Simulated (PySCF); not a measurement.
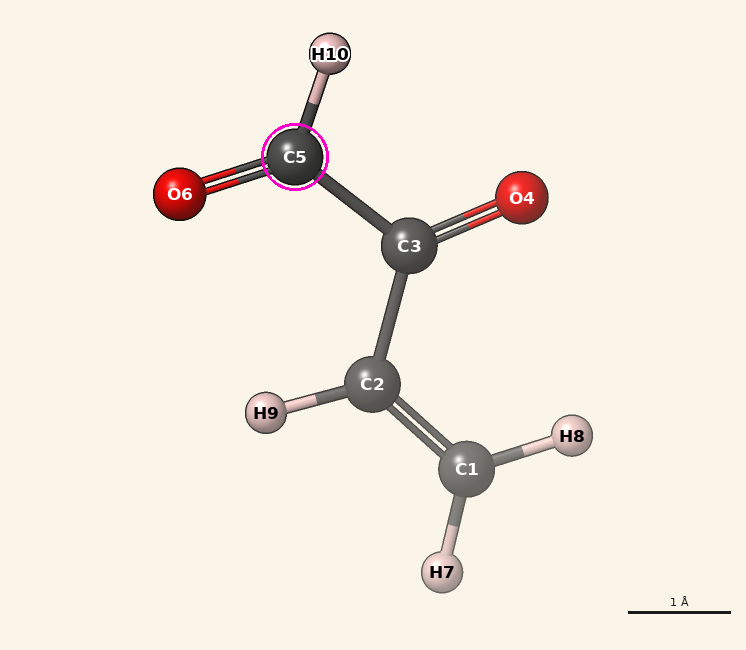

Orthographic view. Depth is shown by fading: the farther an atom, the more it takes the colour of the background. Computed geometry: PBE0-D3(BJ)/def2-SVP optimisation. No frequency run is at hand to confirm it as a minimum.

Name the neighbours of the circled atom.

The circled atom is C5; it is bonded to C3, O6, H10.

Which two atoms are farthest apart in space?

H7 and H10, 5.62 Å.

What is the shortest path along bonds from the circled atom to H8?

C5–C3–C2–C1–H8, 4 bonds; through space the two are 4.16 Å apart.

The PBE0-D3(BJ)/def2-SVP geometry optimisation behind this (10 atoms in its input) took 32 s of wall time on one thread of Arm Neoverse V1, with a peak memory of 0.42 GiB. The host was shared, so the time is rough.
